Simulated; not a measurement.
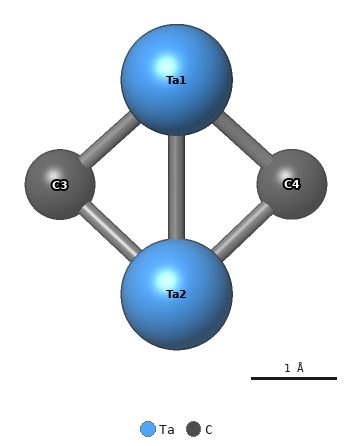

**Figure 1.** The structure of the first run (ball-and-stick view, seen on its broad side; atoms are numbered from 1 in the order of the input). Sticks mark near contacts. Bond lengths as drawn: C–Ta 1.93 Å and Ta–Ta 2.53 Å.

## Two runs on C₂Ta₂

System: C₂Ta₂, multiplicity 3.
Method of the first run: UKS PBE-D4/def2-TZVP.

The geometry: PBE-D4/def2-TZVP start. Text and figures count atoms from 1; the logs count them from 0 in places.

The input, the first run:
```yaml
crystal:
  periodic: [false, false, false]
  atoms:
    - {symbol: Ta, position_ang: [0.838040, 0.834355, -0.515418]}
    - {symbol: Ta, position_ang: [-0.410940, -1.076859, 0.579324]}
    - {symbol: C, position_ang: [-0.057240, 0.718053, 1.188283]}
    - {symbol: C, position_ang: [-0.369860, -0.475549, -1.252189]}
basis:
  gaussian: {orbitals: def2-TZVP}
magnetization: {spin_polarized: true, initial_magnetization: 2}
hamiltonian: {xc: pbe, dispersion: d4}
scf: {lower_state_search: "off"}
output: {orbitals: {seedname: orbitals}}
relax: {f_tol: 0.02, max_steps: 100}
```

Command:
```bash
dft run in.yaml --threads 4 --pin off --events-out ev --progress --plain --max-ram 3916MiB
```

Hardware: 4 threads of Arm Neoverse V2, 23 GiB of memory available, shared host.

Output, shortened to warnings, some set-up lines, iterations and results (the first run):
```
[...]
mean field evaluation 1: about -5127.7721 eV, gradient 9.5e1 eV
mean field evaluation 2: about -4834.1018 eV, gradient 1.9e2 eV
mean field evaluation 4: about -5166.9839 eV, gradient 3.0e1 eV
mean field evaluation 8: about -5171.3207 eV, gradient 1.3e0 eV
mean field evaluation 16: about -5171.3192 eV, gradient 3.1e-4 eV
relax step   1: F+E_penalty+E_count = -5171.47327262 eV  Δ(F+E_penalty+E_count) = +0.000e0 eV  max|allowed force component| = 1.930e0 eV/Å  Δτ_max = 0.0000 Å  (24 SCF iters, …
mean field evaluation 32: about -5171.6584 eV, gradient 1.4e-1 eV
relax step   2: F+E_penalty+E_count = -5171.81343220 eV  Δ(F+E_penalty+E_count) = -3.402e-1 eV  max|allowed force component| = 1.587e0 eV/Å  Δτ_max = 0.1952 Å  (34 SCF iters, …
relax step   3: F+E_penalty+E_count = -5171.88321588 eV  Δ(F+E_penalty+E_count) = -6.978e-2 eV  max|allowed force component| = 1.082e0 eV/Å  Δτ_max = 0.1068 Å  (33 SCF iters, …
relax step   4: F+E_penalty+E_count = -5171.93369119 eV  Δ(F+E_penalty+E_count) = -5.048e-2 eV  max|allowed force component| = 1.289e-1 eV/Å  Δτ_max = 0.0365 Å  (29 SCF …
mean field evaluation 64: about -5171.7791 eV, gradient 1.0e-6 eV
relax step   5: F+E_penalty+E_count = -5171.93406131 eV  Δ(F+E_penalty+E_count) = -3.701e-4 eV  max|allowed force component| = 5.820e-2 eV/Å  Δτ_max = 0.0083 Å  (25 SCF …
relax step   6: F+E_penalty+E_count = -5171.93424428 eV  Δ(F+E_penalty+E_count) = -1.830e-4 eV  max|allowed force component| = 1.302e-2 eV/Å  Δτ_max = 0.0065 Å  (24 SCF …
Total energy: -5171.93428354 eV, -190.0650792573 hartree
Atom 0 at     0.674624     1.029225    -0.589799 Å, force     0.004913     0.013019    -0.006997 eV/Å
Atom 1 at    -0.671671    -1.030901     0.590240 Å, force    -0.010158    -0.010041     0.006212 eV/Å
Atom 2 at     0.153572     0.592823     1.210167 Å, force     0.003433     0.001605     0.006718 eV/Å
Atom 3 at    -0.156525    -0.591147    -1.210609 Å, force     0.001812    -0.004583    -0.005933 eV/Å
Dipole moment:     0.002364    -0.001342     0.000354 e Å
Checks for a lower state left out: stability, starts, cluster_reference, orbital_swaps, neighbouring_geometries, increment
```

The second run used a changed input.

The two runs side by side:

```tsv
quantity	the first run	the second run
outcome	converged	converged
total energy (hartree)	−190.065079	−189.998089
HOMO (eV)	−4.20	−3.52
LUMO (eV)	−3.42	−4.42
dipole moment (D)	0.01	0.96
⟨S²⟩	2.009	6.012
largest force (eV/Å)	0.016	0.006
basis functions	142	142
wall time (shared host)	11 s	14 s
```

What was changed in the input?

The change (lines with − go, lines with + come):
```diff
-magnetization: {spin_polarized: true, initial_magnetization: 2}
+magnetization: {spin_polarized: true, initial_magnetization: 4}
```

With the same method and basis, the second run lies 42.0 kcal/mol higher. The HOMO goes from −4.20 to −3.52 eV. The LUMO goes from −3.42 to −4.42 eV. Where the LUMO lies below the HOMO, the two belong to different spins, or the levels aren't filled from the bottom. The dipole moment goes from 0.01 to 0.96 D.

Output, shortened to warnings, some set-up lines, iterations and results (the second run):
```
[...]
mean field evaluation 1: about -5138.7025 eV, gradient 8.0e1 eV
mean field evaluation 2: about -4908.2691 eV, gradient 1.8e2 eV
mean field evaluation 4: about -5167.0189 eV, gradient 2.3e1 eV
mean field evaluation 8: about -5169.6015 eV, gradient 8.3e-1 eV
mean field evaluation 16: about -5169.5946 eV, gradient 9.0e-4 eV
relax step   1: F+E_penalty+E_count = -5169.74870856 eV  Δ(F+E_penalty+E_count) = +0.000e0 eV  max|allowed force component| = 3.461e0 eV/Å  Δτ_max = 0.0000 Å  (26 SCF iters, …
mean field evaluation 32: about -5168.9485 eV, gradient 4.9e0 eV
relax step   2: F+E_penalty+E_count = -5169.83765271 eV  Δ(F+E_penalty+E_count) = -8.894e-2 eV  max|allowed force component| = 1.861e0 eV/Å  Δτ_max = 0.1937 Å  (36 SCF iters, …
relax step   3: F+E_penalty+E_count = -5170.10307580 eV  Δ(F+E_penalty+E_count) = -2.654e-1 eV  max|allowed force component| = 1.867e-1 eV/Å  Δτ_max = 0.0969 Å  (35 SCF …
relax step   4: F+E_penalty+E_count = -5170.10984817 eV  Δ(F+E_penalty+E_count) = -6.772e-3 eV  max|allowed force component| = 7.845e-2 eV/Å  Δτ_max = 0.0232 Å  (30 SCF …
mean field evaluation 64: about -5169.9692 eV, gradient 3.3e-2 eV
relax step   5: F+E_penalty+E_count = -5170.11101846 eV  Δ(F+E_penalty+E_count) = -1.170e-3 eV  max|allowed force component| = 4.220e-2 eV/Å  Δτ_max = 0.0062 Å  (27 SCF …
relax step   6: F+E_penalty+E_count = -5170.11087084 eV  Δ(F+E_penalty+E_count) = +1.476e-4 eV  max|allowed force component| = 1.017e-1 eV/Å  Δτ_max = 0.0085 Å  (29 SCF …
relax step   7: F+E_penalty+E_count = -5170.11133904 eV  Δ(F+E_penalty+E_count) = -3.206e-4 eV  max|allowed force component| = 5.261e-3 eV/Å  Δτ_max = 0.0042 Å  (27 SCF …
Total energy: -5170.11137963 eV, -189.9980887742 hartree
Atom 0 at     0.918717     0.871442    -0.543896 Å, force    -0.000584     0.005237    -0.002486 eV/Å
Atom 1 at    -0.409288    -1.160697     0.620112 Å, force    -0.005261    -0.001918     0.001612 eV/Å
Atom 2 at    -0.105208     0.715464     1.129038 Å, force     0.002642    -0.002729    -0.001750 eV/Å
Atom 3 at    -0.404221    -0.426209    -1.205253 Å, force     0.003203    -0.000590     0.002624 eV/Å
Dipole moment:     0.171722    -0.097504     0.025691 e Å
Checks for a lower state left out: stability, starts, cluster_reference, orbital_swaps, neighbouring_geometries, increment
```
